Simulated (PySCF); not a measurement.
**C$_{5}$H$_{9}$NSi$_{2}$: density, localisation and related maps**

```tsv
atom	x (Å)	y (Å)	z (Å)
C	3.5476	0.4090	0.4473
C	2.1201	0.1935	0.4106
C	0.9289	0.0054	0.3860
Si	-0.9061	-0.2172	0.3293
C	-1.2976	-1.8330	-0.6053
Si	-2.0737	1.6531	-0.3954
C	-1.3232	-0.5755	2.1263
N	-1.6085	-0.7591	3.2211
H	3.8704	0.9265	-0.4561
H	4.0678	-0.5463	0.5145
H	3.8070	1.0149	1.3153
H	-1.0076	-1.7533	-1.6496
H	-2.3604	-2.0600	-0.5735
H	-0.7663	-2.6801	-0.1798
H	-1.6986	1.9875	-1.7728
H	-1.7844	2.8167	0.4429
H	-3.5223	1.4299	-0.3773
```

Geometry: GFN2-xTB.

All numbers below come from PBE0/pcSseg-1, SCF density, gas phase, non-relativistic (PySCF).

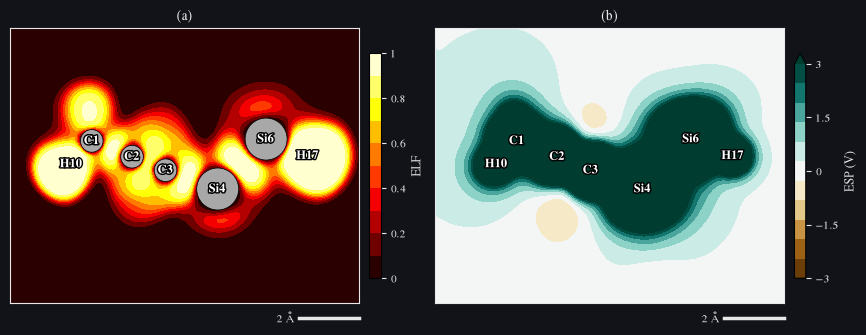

Figure 1. (a) ELF; (b) electrostatic potential on the plane of atoms Si4, Si6 and H17. Grey discs cover the atomic cores in the ELF map.

> Describe what can be read from this map.

- The plane passes through C, Si and H nuclei.
- C–C (1.21 Å): the ELF peaks at about 0.85 between the atoms (a short, multiple covalent bond).
- C–Si (1.85 Å): the ELF peaks at about 0.95 between the atoms: a covalent bond.
- Si–Si (2.32 Å): the ELF peaks at about 1 between the atoms (a shared electron pair).
- C–H (1.09 Å): the ELF climbs to about 1 towards the hydrogen, as it does in any bond to H: an ordinary covalent bond to hydrogen.
- Si–H (1.47 Å): the ELF climbs to about 1 towards the hydrogen.
- In this plane, outside the dense part of the molecule, the potential is most negative (−0.7 V) near C3.

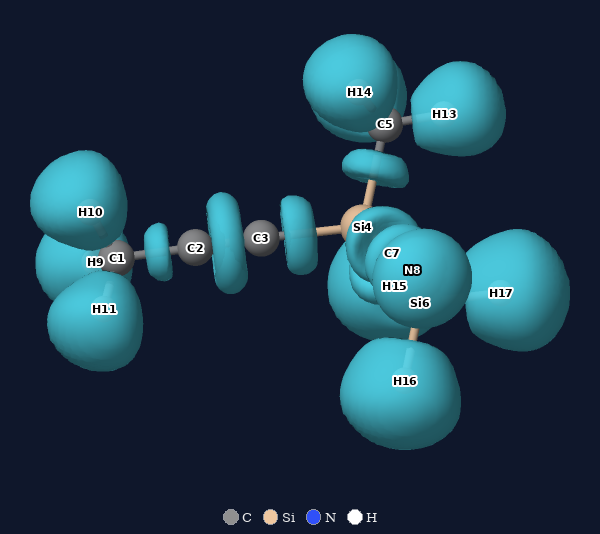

Figure 2. Isosurface of the electron localisation function at 0.8 (cyan), seen at a tilt. Core shells and regions of very low density are left out.

> Where are the electrons localised?

At this value the surface marks out two regions between bonded C–C atoms (shared pairs), one region between bonded C–N atoms (shared pairs), three regions between bonded C–Si atoms (shared pairs), one region between bonded Si–Si atoms (shared pairs), nine regions around hydrogen nuclei and one lobe on N, pointing away from the bonds (lone pairs).


C–N (1.15 Å): the ELF peaks at about 0.90 between the atoms (a multiple bond).

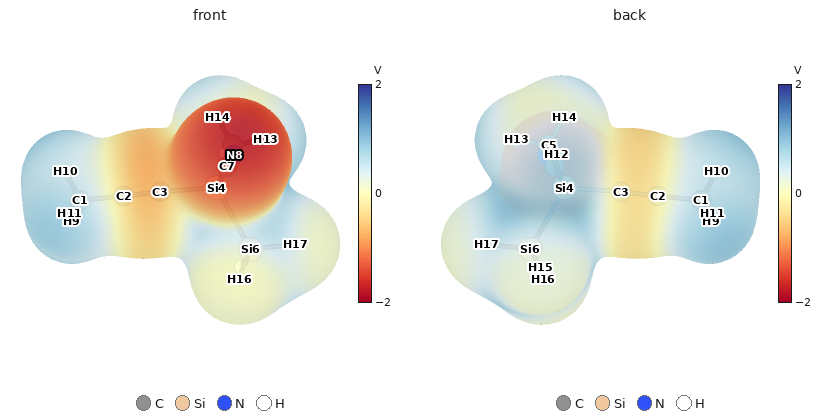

Figure 3. The molecular electrostatic potential painted on the density surface at 0.001 e/bohr³, seen from the front and from behind; red is negative and blue positive.

> Which sites attract a positive test charge, and which a negative one?

A positive charge is drawn to the negative regions and a negative charge to the positive ones. The most negative region (about −1.7 V) lies over N8, the most positive (about +1.0 V) over Si4 and Si6. N8 is a likely acceptor of a hydrogen bond.

> How polar is the molecule by this calculation?

Its dipole moment is 4.59 D.

Run time: the PBE0/pcSseg-1 NMR shielding run behind this (17 atoms in its input) took 76 s of wall time on one thread of Arm Neoverse N1, with a peak memory of 0.86 GiB. The host was shared, so the time is rough.
